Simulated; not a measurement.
C₂H₇AlS: molecular dynamics (part 2 of 6)

The same run, continued: C₂H₇AlS; UKS BHLYP-D4/STO-3G. It belongs to a series of runs on one base structure; here: dynamics from the start.

Geometry of the input (Å):
```
C  -0.5286  1.5744  0.0854
S  1.0061  0.6187  -0.0369
C  0.3697  -0.8780  -0.9636
Al 0.3967  -1.4791  0.8264
H  -0.3484  2.4459  0.7173
H  -1.3368  0.9865  0.5269
H  -0.8470  1.9217  -0.9002
H  1.1295  -1.1686  -1.6870
H  -0.5437  -0.6069  -1.4890
H  1.6077  -2.1797  1.3164
H  -0.8397  -1.2921  1.6248
```

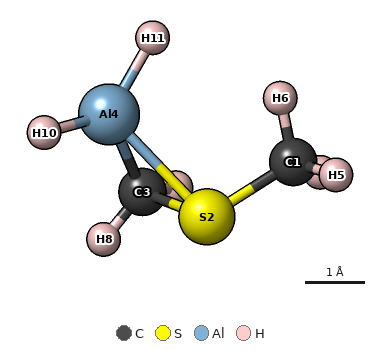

Figure 1. The geometry at step 135 of the log (ball-and-stick view, seen at a tilt; atoms are numbered from 1 in the order of the input).

## Log, continued
```
md step    84: t =    42.00 fs  T =   271.3 K (target 442.6 K)  F+E_penalty+E_count = -19394.69035031 eV  E_kin = 0.315649 eV  conserved = -19394.45615612 eV  (21 SCF iters, 3 dispersion substeps)
md step    85: t =    42.50 fs  T =   240.5 K (target 446.3 K)  F+E_penalty+E_count = -19394.65144404 eV  E_kin = 0.279791 eV  conserved = -19394.45556607 eV  (21 SCF iters, 3 dispersion substeps)
md step    86: t =    43.00 fs  T =   206.7 K (target 450.0 K)  F+E_penalty+E_count = -19394.60921276 eV  E_kin = 0.240468 eV  conserved = -19394.45481854 eV  (21 SCF iters, 3 dispersion substeps)
md step    87: t =    43.50 fs  T =   179.7 K (target 453.7 K)  F+E_penalty+E_count = -19394.57532770 eV  E_kin = 0.209099 eV  conserved = -19394.45418502 eV  (23 SCF iters, 3 dispersion substeps)
md step    88: t =    44.00 fs  T =   167.9 K (target 457.4 K)  F+E_penalty+E_count = -19394.55961392 eV  E_kin = 0.195310 eV  conserved = -19394.45396860 eV  (21 SCF iters, 3 dispersion substeps)
md step    89: t =    44.50 fs  T =   174.0 K (target 461.1 K)  F+E_penalty+E_count = -19394.56536259 eV  E_kin = 0.202384 eV  conserved = -19394.45433884 eV  (21 SCF iters, 3 dispersion substeps)
md step    90: t =    45.00 fs  T =   193.2 K (target 464.8 K)  F+E_penalty+E_count = -19394.58679008 eV  E_kin = 0.224808 eV  conserved = -19394.45517799 eV  (21 SCF iters, 3 dispersion substeps)
md step    91: t =    45.50 fs  T =   215.0 K (target 468.5 K)  F+E_penalty+E_count = -19394.61089479 eV  E_kin = 0.250061 eV  conserved = -19394.45608406 eV  (21 SCF iters, 3 dispersion substeps)
md step    92: t =    46.00 fs  T =   227.4 K (target 472.2 K)  F+E_penalty+E_count = -19394.62360487 eV  E_kin = 0.264519 eV  conserved = -19394.45657430 eV  (22 SCF iters, 3 dispersion substeps)
md step    93: t =    46.50 fs  T =   224.0 K (target 475.9 K)  F+E_penalty+E_count = -19394.61714867 eV  E_kin = 0.260563 eV  conserved = -19394.45636831 eV  (22 SCF iters, 3 dispersion substeps)
md step    94: t =    47.00 fs  T =   207.0 K (target 479.6 K)  F+E_penalty+E_count = -19394.59438113 eV  E_kin = 0.240798 eV  conserved = -19394.45556512 eV  (22 SCF iters, 3 dispersion substeps)
md step    95: t =    47.50 fs  T =   186.3 K (target 483.3 K)  F+E_penalty+E_count = -19394.56733418 eV  E_kin = 0.216728 eV  conserved = -19394.45460366 eV  (22 SCF iters, 3 dispersion substeps)
md step    96: t =    48.00 fs  T =   174.0 K (target 487.0 K)  F+E_penalty+E_count = -19394.55059978 eV  E_kin = 0.202450 eV  conserved = -19394.45400165 eV  (21 SCF iters, 3 dispersion substeps)
md step    97: t =    48.50 fs  T =   178.0 K (target 490.7 K)  F+E_penalty+E_count = -19394.55345034 eV  E_kin = 0.207085 eV  conserved = -19394.45403850 eV  (21 SCF iters, 3 dispersion substeps)
md step    98: t =    49.00 fs  T =   198.1 K (target 494.4 K)  F+E_penalty+E_count = -19394.57544071 eV  E_kin = 0.230449 eV  conserved = -19394.45461751 eV  (21 SCF iters, 3 dispersion substeps)
md step    99: t =    49.50 fs  T =   227.0 K (target 498.1 K)  F+E_penalty+E_count = -19394.60762265 eV  E_kin = 0.264066 eV  conserved = -19394.45539654 eV  (21 SCF iters, 3 dispersion substeps)
md step   100: t =    50.00 fs  T =   254.4 K (target 501.9 K)  F+E_penalty+E_count = -19394.63761194 eV  E_kin = 0.295933 eV  conserved = -19394.45602699 eV  (21 SCF iters, 3 dispersion substeps)
md step   101: t =    50.50 fs  T =   271.5 K (target 505.6 K)  F+E_penalty+E_count = -19394.65503041 eV  E_kin = 0.315817 eV  conserved = -19394.45629951 eV  (21 SCF iters, 3 dispersion substeps)
md step   102: t =    51.00 fs  T =   274.0 K (target 509.3 K)  F+E_penalty+E_count = -19394.65498981 eV  E_kin = 0.318753 eV  conserved = -19394.45615856 eV  (24 SCF iters, 3 dispersion substeps)
md step   103: t =    51.50 fs  T =   263.2 K (target 513.0 K)  F+E_penalty+E_count = -19394.63917576 eV  E_kin = 0.306219 eV  conserved = -19394.45566460 eV  (24 SCF iters, 3 dispersion substeps)
md step   104: t =    52.00 fs  T =   245.3 K (target 516.7 K)  F+E_penalty+E_count = -19394.61498027 eV  E_kin = 0.285350 eV  conserved = -19394.45496858 eV  (21 SCF iters, 3 dispersion substeps)
md step   105: t =    52.50 fs  T =   229.1 K (target 520.4 K)  F+E_penalty+E_count = -19394.59308084 eV  E_kin = 0.266570 eV  conserved = -19394.45429777 eV  (21 SCF iters, 3 dispersion substeps)
md step   106: t =    53.00 fs  T =   223.5 K (target 524.1 K)  F+E_penalty+E_count = -19394.58380393 eV  E_kin = 0.260016 eV  conserved = -19394.45390637 eV  (21 SCF iters, 3 dispersion substeps)
md step   107: t =    53.50 fs  T =   233.5 K (target 527.8 K)  F+E_penalty+E_count = -19394.59312169 eV  E_kin = 0.271614 eV  conserved = -19394.45397480 eV  (21 SCF iters, 3 dispersion substeps)
md step   108: t =    54.00 fs  T =   258.2 K (target 531.5 K)  F+E_penalty+E_count = -19394.61985038 eV  E_kin = 0.300334 eV  conserved = -19394.45450301 eV  (22 SCF iters, 3 dispersion substeps)
md step   109: t =    54.50 fs  T =   290.7 K (target 535.2 K)  F+E_penalty+E_count = -19394.65567191 eV  E_kin = 0.338186 eV  conserved = -19394.45527120 eV  (23 SCF iters, 3 dispersion substeps)
md step   110: t =    55.00 fs  T =   321.0 K (target 538.9 K)  F+E_penalty+E_count = -19394.68851992 eV  E_kin = 0.373484 eV  conserved = -19394.45592138 eV  (25 SCF iters, 3 dispersion substeps)
md step   111: t =    55.50 fs  T =   340.5 K (target 542.6 K)  F+E_penalty+E_count = -19394.70808285 eV  E_kin = 0.396168 eV  conserved = -19394.45612820 eV  (24 SCF iters, 3 dispersion substeps)
md step   112: t =    56.00 fs  T =   346.1 K (target 546.3 K)  F+E_penalty+E_count = -19394.71079004 eV  E_kin = 0.402642 eV  conserved = -19394.45578288 eV  (24 SCF iters, 3 dispersion substeps)
md step   113: t =    56.50 fs  T =   341.6 K (target 550.0 K)  F+E_penalty+E_count = -19394.70148201 eV  E_kin = 0.397426 eV  conserved = -19394.45508571 eV  (25 SCF iters, 3 dispersion substeps)
md step   114: t =    57.00 fs  T =   335.5 K (target 553.7 K)  F+E_penalty+E_count = -19394.69040141 eV  E_kin = 0.390282 eV  conserved = -19394.45445875 eV  (25 SCF iters, 3 dispersion substeps)
md step   115: t =    57.50 fs  T =   335.4 K (target 557.4 K)  F+E_penalty+E_count = -19394.68687457 eV  E_kin = 0.390176 eV  conserved = -19394.45428494 eV  (26 SCF iters, 3 dispersion substeps)
md step   116: t =    58.00 fs  T =   343.6 K (target 561.1 K)  F+E_penalty+E_count = -19394.69354762 eV  E_kin = 0.399732 eV  conserved = -19394.45465389 eV  (25 SCF iters, 3 dispersion substeps)
md step   117: t =    58.50 fs  T =   355.6 K (target 564.8 K)  F+E_penalty+E_count = -19394.70491294 eV  E_kin = 0.413738 eV  conserved = -19394.45532677 eV  (26 SCF iters, 3 dispersion substeps)
md step   118: t =    59.00 fs  T =   363.0 K (target 568.5 K)  F+E_penalty+E_count = -19394.71071490 eV  E_kin = 0.422301 eV  conserved = -19394.45593178 eV  (26 SCF iters, 3 dispersion substeps)
md step   119: t =    59.50 fs  T =   357.7 K (target 572.2 K)  F+E_penalty+E_count = -19394.70151715 eV  E_kin = 0.416184 eV  conserved = -19394.45618636 eV  (26 SCF iters, 3 dispersion substeps)
md step   120: t =    60.00 fs  T =   336.3 K (target 575.9 K)  F+E_penalty+E_count = -19394.67315299 eV  E_kin = 0.391191 eV  conserved = -19394.45598918 eV  (26 SCF iters, 3 dispersion substeps)
md step   121: t =    60.50 fs  T =   300.9 K (target 579.6 K)  F+E_penalty+E_count = -19394.62850079 eV  E_kin = 0.350010 eV  conserved = -19394.45539856 eV  (23 SCF iters, 3 dispersion substeps)
md step   122: t =    61.00 fs  T =   259.2 K (target 583.3 K)  F+E_penalty+E_count = -19394.57671184 eV  E_kin = 0.301543 eV  conserved = -19394.45458463 eV  (22 SCF iters, 3 dispersion substeps)
md step   123: t =    61.50 fs  T =   222.0 K (target 587.0 K)  F+E_penalty+E_count = -19394.53054968 eV  E_kin = 0.258308 eV  conserved = -19394.45379357 eV  (22 SCF iters, 3 dispersion substeps)
md step   124: t =    62.00 fs  T =   199.9 K (target 590.7 K)  F+E_penalty+E_count = -19394.50244310 eV  E_kin = 0.232551 eV  conserved = -19394.45330406 eV  (22 SCF iters, 3 dispersion substeps)
md step   125: t =    62.50 fs  T =   199.3 K (target 594.4 K)  F+E_penalty+E_count = -19394.50006555 eV  E_kin = 0.231889 eV  conserved = -19394.45333751 eV  (23 SCF iters, 3 dispersion substeps)
md step   126: t =    63.00 fs  T =   220.0 K (target 598.1 K)  F+E_penalty+E_count = -19394.52287994 eV  E_kin = 0.255920 eV  conserved = -19394.45394496 eV  (23 SCF iters, 3 dispersion substeps)
md step   127: t =    63.50 fs  T =   254.0 K (target 601.9 K)  F+E_penalty+E_count = -19394.56138954 eV  E_kin = 0.295484 eV  conserved = -19394.45493824 eV  (23 SCF iters, 3 dispersion substeps)
md step   128: t =    64.00 fs  T =   288.5 K (target 605.6 K)  F+E_penalty+E_count = -19394.60013456 eV  E_kin = 0.335568 eV  conserved = -19394.45592189 eV  (22 SCF iters, 3 dispersion substeps)
md step   129: t =    64.50 fs  T =   310.6 K (target 609.3 K)  F+E_penalty+E_count = -19394.62387498 eV  E_kin = 0.361328 eV  conserved = -19394.45644021 eV  (24 SCF iters, 3 dispersion substeps)
md step   130: t =    65.00 fs  T =   313.7 K (target 613.0 K)  F+E_penalty+E_count = -19394.62463414 eV  E_kin = 0.364946 eV  conserved = -19394.45619647 eV  (26 SCF iters, 3 dispersion substeps)
md step   131: t =    65.50 fs  T =   300.8 K (target 616.7 K)  F+E_penalty+E_count = -19394.60616372 eV  E_kin = 0.349951 eV  conserved = -19394.45526530 eV  (26 SCF iters, 3 dispersion substeps)
md step   132: t =    66.00 fs  T =   283.6 K (target 620.4 K)  F+E_penalty+E_count = -19394.58264960 eV  E_kin = 0.329948 eV  conserved = -19394.45414766 eV  (22 SCF iters, 3 dispersion substeps)
md step   133: t =    66.50 fs  T =   276.1 K (target 624.1 K)  F+E_penalty+E_count = -19394.57104696 eV  E_kin = 0.321246 eV  conserved = -19394.45351612 eV  (22 SCF iters, 3 dispersion substeps)
md step   134: t =    67.00 fs  T =   286.4 K (target 627.8 K)  F+E_penalty+E_count = -19394.58098852 eV  E_kin = 0.333215 eV  conserved = -19394.45374630 eV  (22 SCF iters, 3 dispersion substeps)
md step   135: t =    67.50 fs  T =   311.8 K (target 631.5 K)  F+E_penalty+E_count = -19394.60908500 eV  E_kin = 0.362780 eV  conserved = -19394.45465296 eV  (22 SCF iters, 3 dispersion substeps)
md step   136: t =    68.00 fs  T =   341.0 K (target 635.2 K)  F+E_penalty+E_count = -19394.64146995 eV  E_kin = 0.396693 eV  conserved = -19394.45568734 eV  (23 SCF iters, 3 dispersion substeps)
md step   137: t =    68.50 fs  T =   360.3 K (target 638.9 K)  F+E_penalty+E_count = -19394.66188772 eV  E_kin = 0.419162 eV  conserved = -19394.45635393 eV  (24 SCF iters, 3 dispersion substeps)
md step   138: t =    69.00 fs  T =   360.4 K (target 642.6 K)  F+E_penalty+E_count = -19394.65936963 eV  E_kin = 0.419316 eV  conserved = -19394.45644052 eV  (24 SCF iters, 3 dispersion substeps)
md step   139: t =    69.50 fs  T =   339.5 K (target 646.3 K)  F+E_penalty+E_count = -19394.63186709 eV  E_kin = 0.394906 eV  conserved = -19394.45599156 eV  (25 SCF iters, 3 dispersion substeps)
md step   140: t =    70.00 fs  T =   302.7 K (target 650.0 K)  F+E_penalty+E_count = -19394.58589160 eV  E_kin = 0.352128 eV  conserved = -19394.45519141 eV  (22 SCF iters, 3 dispersion substeps)
md step   141: t =    70.50 fs  T =   260.4 K (target 653.7 K)  F+E_penalty+E_count = -19394.53373785 eV  E_kin = 0.302959 eV  conserved = -19394.45428786 eV  (22 SCF iters, 3 dispersion substeps)
md step   142: t =    71.00 fs  T =   224.6 K (target 657.4 K)  F+E_penalty+E_count = -19394.48951292 eV  E_kin = 0.261248 eV  conserved = -19394.45355394 eV  (22 SCF iters, 3 dispersion substeps)
md step   143: t =    71.50 fs  T =   204.9 K (target 661.1 K)  F+E_penalty+E_count = -19394.46473363 eV  E_kin = 0.238357 eV  conserved = -19394.45323194 eV  (22 SCF iters, 3 dispersion substeps)
md step   144: t =    72.00 fs  T =   205.8 K (target 664.8 K)  F+E_penalty+E_count = -19394.46446223 eV  E_kin = 0.239359 eV  conserved = -19394.45344898 eV  (22 SCF iters, 3 dispersion substeps)
md step   145: t =    72.50 fs  T =   224.4 K (target 668.5 K)  F+E_penalty+E_count = -19394.48530658 eV  E_kin = 0.261057 eV  conserved = -19394.45414952 eV  (22 SCF iters, 3 dispersion substeps)
md step   146: t =    73.00 fs  T =   251.7 K (target 672.2 K)  F+E_penalty+E_count = -19394.51632790 eV  E_kin = 0.292848 eV  conserved = -19394.45509083 eV  (25 SCF iters, 3 dispersion substeps)
md step   147: t =    73.50 fs  T =   275.5 K (target 675.9 K)  F+E_penalty+E_count = -19394.54292385 eV  E_kin = 0.320516 eV  conserved = -19394.45590304 eV  (24 SCF iters, 3 dispersion substeps)
md step   148: t =    74.00 fs  T =   285.4 K (target 679.6 K)  F+E_penalty+E_count = -19394.55269166 eV  E_kin = 0.331975 eV  conserved = -19394.45620253 eV  (24 SCF iters, 3 dispersion substeps)
md step   149: t =    74.50 fs  T =   277.8 K (target 683.3 K)  F+E_penalty+E_count = -19394.54142626 eV  E_kin = 0.323150 eV  conserved = -19394.45574797 eV  (24 SCF iters, 3 dispersion substeps)
md step   150: t =    75.00 fs  T =   259.1 K (target 687.0 K)  F+E_penalty+E_count = -19394.51665973 eV  E_kin = 0.301370 eV  conserved = -19394.45464203 eV  (23 SCF iters, 3 dispersion substeps)
md step   151: t =    75.50 fs  T =   243.6 K (target 690.7 K)  F+E_penalty+E_count = -19394.49573541 eV  E_kin = 0.283403 eV  conserved = -19394.45343658 eV  (21 SCF iters, 3 dispersion substeps)
md step   152: t =    76.00 fs  T =   246.8 K (target 694.4 K)  F+E_penalty+E_count = -19394.49717655 eV  E_kin = 0.287082 eV  conserved = -19394.45290084 eV  (22 SCF iters, 3 dispersion substeps)
md step   153: t =    76.50 fs  T =   275.3 K (target 698.1 K)  F+E_penalty+E_count = -19394.52912181 eV  E_kin = 0.320273 eV  conserved = -19394.45346083 eV  (21 SCF iters, 3 dispersion substeps)
md step   154: t =    77.00 fs  T =   322.2 K (target 701.9 K)  F+E_penalty+E_count = -19394.58299608 eV  E_kin = 0.374840 eV  conserved = -19394.45482264 eV  (21 SCF iters, 3 dispersion substeps)
md step   155: t =    77.50 fs  T =   370.1 K (target 705.6 K)  F+E_penalty+E_count = -19394.63774985 eV  E_kin = 0.430562 eV  conserved = -19394.45622042 eV  (24 SCF iters, 3 dispersion substeps)
md step   156: t =    78.00 fs  T =   400.5 K (target 709.3 K)  F+E_penalty+E_count = -19394.67124345 eV  E_kin = 0.465894 eV  conserved = -19394.45699360 eV  (24 SCF iters, 3 dispersion substeps)
md step   157: t =    78.50 fs  T =   402.2 K (target 713.0 K)  F+E_penalty+E_count = -19394.67050507 eV  E_kin = 0.467934 eV  conserved = -19394.45691036 eV  (24 SCF iters, 3 dispersion substeps)
md step   158: t =    79.00 fs  T =   375.3 K (target 716.7 K)  F+E_penalty+E_count = -19394.63579058 eV  E_kin = 0.436605 eV  conserved = -19394.45611295 eV  (24 SCF iters, 3 dispersion substeps)
md step   159: t =    79.50 fs  T =   329.3 K (target 720.4 K)  F+E_penalty+E_count = -19394.57877795 eV  E_kin = 0.383100 eV  conserved = -19394.45493398 eV  (24 SCF iters, 3 dispersion substeps)
md step   160: t =    80.00 fs  T =   279.4 K (target 724.1 K)  F+E_penalty+E_count = -19394.51748647 eV  E_kin = 0.324983 eV  conserved = -19394.45376209 eV  (24 SCF iters, 3 dispersion substeps)
md step   161: t =    80.50 fs  T =   240.8 K (target 727.8 K)  F+E_penalty+E_count = -19394.47009336 eV  E_kin = 0.280104 eV  conserved = -19394.45295658 eV  (21 SCF iters, 3 dispersion substeps)
md step   162: t =    81.00 fs  T =   224.3 K (target 731.5 K)  F+E_penalty+E_count = -19394.44915928 eV  E_kin = 0.260888 eV  conserved = -19394.45276617 eV  (21 SCF iters, 3 dispersion substeps)
md step   163: t =    81.50 fs  T =   232.4 K (target 735.2 K)  F+E_penalty+E_count = -19394.45766221 eV  E_kin = 0.270413 eV  conserved = -19394.45324651 eV  (21 SCF iters, 3 dispersion substeps)
md step   164: t =    82.00 fs  T =   259.1 K (target 738.9 K)  F+E_penalty+E_count = -19394.48807751 eV  E_kin = 0.301457 eV  conserved = -19394.45423770 eV  (21 SCF iters, 3 dispersion substeps)
md step   165: t =    82.50 fs  T =   291.3 K (target 742.6 K)  F+E_penalty+E_count = -19394.52490718 eV  E_kin = 0.338936 eV  conserved = -19394.45540298 eV  (24 SCF iters, 3 dispersion substeps)
md step   166: t =    83.00 fs  T =   313.9 K (target 746.3 K)  F+E_penalty+E_count = -19394.55005459 eV  E_kin = 0.365173 eV  conserved = -19394.45630833 eV  (24 SCF iters, 3 dispersion substeps)
md step   167: t =    83.50 fs  T =   315.2 K (target 750.0 K)  F+E_penalty+E_count = -19394.54974696 eV  E_kin = 0.366718 eV  conserved = -19394.45652627 eV  (25 SCF iters, 3 dispersion substeps)
md step   168: t =    84.00 fs  T =   293.0 K (target 753.7 K)  F+E_penalty+E_count = -19394.52118411 eV  E_kin = 0.340875 eV  conserved = -19394.45580790 eV  (25 SCF iters, 3 dispersion substeps)
md step   169: t =    84.50 fs  T =   257.1 K (target 757.4 K)  F+E_penalty+E_count = -19394.47608467 eV  E_kin = 0.299063 eV  conserved = -19394.45433139 eV  (25 SCF iters, 3 dispersion substeps)
md step   170: t =    85.00 fs  T =   226.5 K (target 761.1 K)  F+E_penalty+E_count = -19394.43747049 eV  E_kin = 0.263544 eV  conserved = -19394.45283332 eV  (22 SCF iters, 3 dispersion substeps)
md step   171: t =    85.50 fs  T =   220.4 K (target 764.8 K)  F+E_penalty+E_count = -19394.42824144 eV  E_kin = 0.256360 eV  conserved = -19394.45226943 eV  (23 SCF iters, 3 dispersion substeps)
md step   172: t =    86.00 fs  T =   245.7 K (target 768.5 K)  F+E_penalty+E_count = -19394.45695887 eV  E_kin = 0.285841 eV  conserved = -19394.45305766 eV  (22 SCF iters, 3 dispersion substeps)
md step   173: t =    86.50 fs  T =   292.9 K (target 772.2 K)  F+E_penalty+E_count = -19394.51168538 eV  E_kin = 0.340747 eV  conserved = -19394.45467852 eV  (22 SCF iters, 3 dispersion substeps)
md step   174: t =    87.00 fs  T =   341.4 K (target 775.9 K)  F+E_penalty+E_count = -19394.56747550 eV  E_kin = 0.397198 eV  conserved = -19394.45614322 eV  (24 SCF iters, 3 dispersion substeps)
md step   175: t =    87.50 fs  T =   371.8 K (target 779.6 K)  F+E_penalty+E_count = -19394.60105135 eV  E_kin = 0.432550 eV  conserved = -19394.45675743 eV  (24 SCF iters, 3 dispersion substeps)
md step   176: t =    88.00 fs  T =   374.8 K (target 783.3 K)  F+E_penalty+E_count = -19394.60170613 eV  E_kin = 0.436049 eV  conserved = -19394.45641443 eV  (24 SCF iters, 3 dispersion substeps)
md step   177: t =    88.50 fs  T =   353.6 K (target 787.0 K)  F+E_penalty+E_count = -19394.57359668 eV  E_kin = 0.411376 eV  conserved = -19394.45541761 eV  (24 SCF iters, 3 dispersion substeps)
md step   178: t =    89.00 fs  T =   320.4 K (target 790.7 K)  F+E_penalty+E_count = -19394.53148461 eV  E_kin = 0.372727 eV  conserved = -19394.45421332 eV  (22 SCF iters, 3 dispersion substeps)
md step   179: t =    89.50 fs  T =   290.6 K (target 794.4 K)  F+E_penalty+E_count = -19394.49382480 eV  E_kin = 0.338107 eV  conserved = -19394.45322796 eV  (22 SCF iters, 3 dispersion substeps)
md step   180: t =    90.00 fs  T =   277.3 K (target 798.1 K)  F+E_penalty+E_count = -19394.47595839 eV  E_kin = 0.322618 eV  conserved = -19394.45276679 eV  (22 SCF iters, 3 dispersion substeps)
md step   181: t =    90.50 fs  T =   286.7 K (target 801.9 K)  F+E_penalty+E_count = -19394.48514774 eV  E_kin = 0.333540 eV  conserved = -19394.45294728 eV  (22 SCF iters, 3 dispersion substeps)
md step   182: t =    91.00 fs  T =   316.6 K (target 805.6 K)  F+E_penalty+E_count = -19394.51860137 eV  E_kin = 0.368320 eV  conserved = -19394.45367773 eV  (22 SCF iters, 3 dispersion substeps)
md step   183: t =    91.50 fs  T =   357.4 K (target 809.3 K)  F+E_penalty+E_count = -19394.56483643 eV  E_kin = 0.415833 eV  conserved = -19394.45470517 eV  (24 SCF iters, 3 dispersion substeps)
md step   184: t =    92.00 fs  T =   395.6 K (target 813.0 K)  F+E_penalty+E_count = -19394.60768158 eV  E_kin = 0.460271 eV  conserved = -19394.45569550 eV  (24 SCF iters, 3 dispersion substeps)
md step   185: t =    92.50 fs  T =   418.2 K (target 816.7 K)  F+E_penalty+E_count = -19394.63168853 eV  E_kin = 0.486473 eV  conserved = -19394.45629432 eV  (24 SCF iters, 3 dispersion substeps)
md step   186: t =    93.00 fs  T =   417.4 K (target 820.4 K)  F+E_penalty+E_count = -19394.62785575 eV  E_kin = 0.485616 eV  conserved = -19394.45618941 eV  (24 SCF iters, 3 dispersion substeps)
```

Time and hardware: the BHLYP-D4/STO-3G dynamics run behind this (11 atoms in its input) took 14 min of wall time on one thread of Arm Neoverse V1, with a peak memory of 0.13 GiB. Command: `dft run input.yaml --threads 1 --pin off --max-ram 2048MiB --backend cpu --events-out ev --progress --plain --runs-dir out`. The host was shared, and the program was a development build.
